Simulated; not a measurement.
**H6HfN2OS: density, localisation and related maps**

```yaml
atoms:
  - { symbol: Hf, position_ang: [-0.0325, -0.0164, -0.2487] }
  - { symbol: O, position_ang: [0.8929, 1.3463, -1.2858] }
  - { symbol: S, position_ang: [-0.5385, -2.0027, -1.6696] }
  - { symbol: H, position_ang: [0.5123, -1.7190, -2.4942] }
  - { symbol: N, position_ang: [1.0080, -0.7004, 1.3737] }
  - { symbol: N, position_ang: [-1.7204, 0.8251, 0.5301] }
  - { symbol: H, position_ang: [1.6571, 1.9261, -1.4151] }
  - { symbol: H, position_ang: [1.1216, -0.2004, 2.2632] }
  - { symbol: H, position_ang: [1.5520, -1.5693, 1.4239] }
  - { symbol: H, position_ang: [-2.1766, 1.6945, 0.2315] }
  - { symbol: H, position_ang: [-2.2756, 0.4162, 1.2913] }
```

Core potentials replace the inner electrons of Hf.

Theory: RKS PBE/def2-SVP.

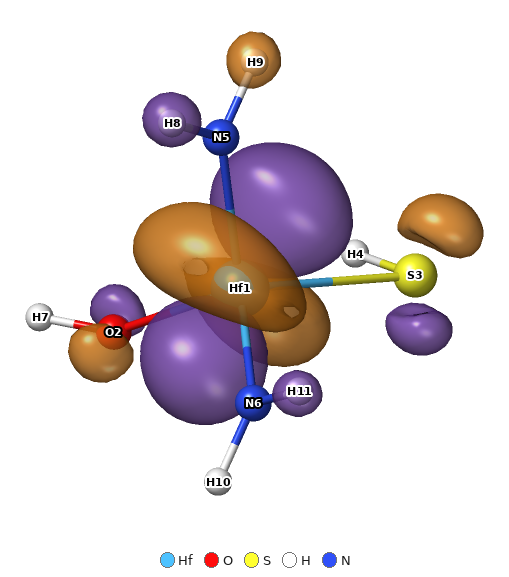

Figure 1. The LUMO at ±0.15 Å⁻³ᐟ² (orange and purple are the two phases), seen at an oblique angle.

> What is the character of this orbital?

By Hirshfeld shares it lies mainly on Hf1 (about 65 %), S3 (about 10 %) and N5 (about 5 %). Its energy is −1.05 eV.

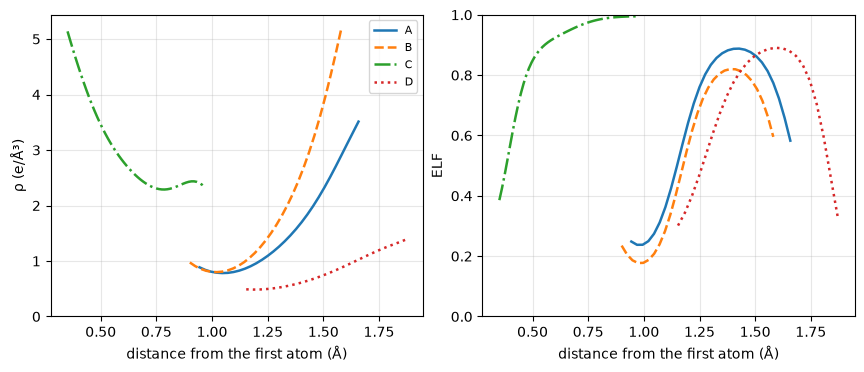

Figure 2. Electron density and ELF along straight lines between neighbouring atoms. The curves leave out the atomic cores.

> Which curve belongs to which contact (Hf–N, Hf–O, Hf–S and O–H)? The first atom named is at distance zero.

Curve A: Hf–N (2.04 Å): ρ is about 0.79 e/Å³ halfway; the ELF peaks at about 0.90 in the valence shell of N, 0.6 Å from its nucleus, and is about 0.25 at the midpoint. Curve B: Hf–O (1.95 Å): the density is about 0.82 e/Å³ at the midpoint; the ELF peaks at about 0.80 in the valence shell of O, 0.6 Å from its nucleus, and drops to about 0.20 between the two atoms. Curve C: O–H (0.97 Å): the density is about 3.6 e/Å³ at the midpoint; the ELF climbs to about 1 towards the hydrogen, as it does in any bond to H: a covalent bond by its length. Curve D: Hf–S (2.49 Å): ρ at the midpoint is about 0.5 e/Å³; the ELF peaks at about 0.90 in the valence shell of S, 0.9 Å from its nucleus, and is about 0.45 at the midpoint.

Timing: the PBE/def2-SVP relaxation behind this (11 atoms in its input) needed 21 s (wall time) on 2 threads of AMD EPYC 9R45 (Zen 5), with a peak memory of 0.19 GiB. Launch command: `dft run input.yaml --threads 2 --pin off --max-ram 3072MiB --backend cpu --events-out ev --progress --plain --runs-dir out`. The host was shared, so the time is rough. The program was a development build.
